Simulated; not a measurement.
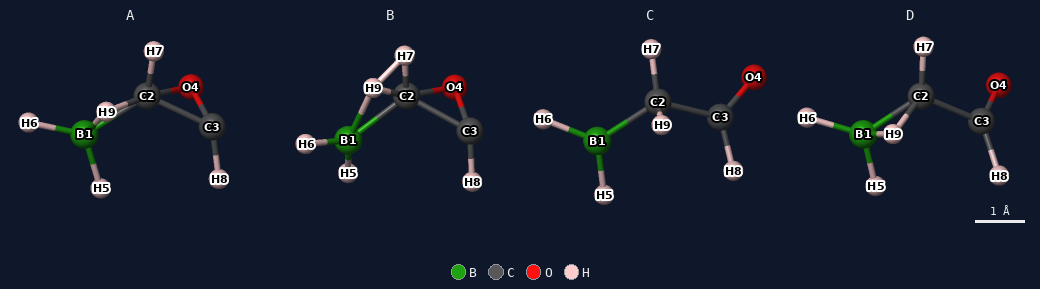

4 geometries from one relaxation of C2H5BO, in shuffled order. Style: ball-and-stick. Shown at a tilt.



Level of theory: RKS PBE-D4/def2-SVP. Settings: force threshold 0.03 eV/Å; at most 250 steps.

> Put them in the order of the run, from the start to the converged end.

B, A, D, C. They are steps 0, 4, 8, 18, at +7.294 eV, +5.358 eV, +0.836 eV relative to the last. The largest move after the best rigid fit is that of H9, 1.09 Å. Largest moves by element: H 1.09 Å, O 0.84 Å, C 0.55 Å, B 0.24 Å. Some distances before and after: C2–O4 1.438 → 2.413 Å, H7–H9 0.936 → 1.807 Å, B1–H9 1.593 → 2.029 Å, C3–O4 1.389 → 1.213 Å. Bonds break, among them: C2–O4 (1.44 → 2.41 Å). Bond angles that change, for instance: C2–C3–O4 59.7° → 124.6°, H7–C2–H9 51.7° → 108.0°, C3–C2–H9 130.8° → 106.9°. After 18 geometry steps the energy has fallen by 7.294 eV. Largest force component: 4.5 eV/Å at the start, 0.012 eV/Å at the end. The run took 42 s on 2 threads of Intel Xeon Platinum 8259CL @ 2.50GHz (shared host).
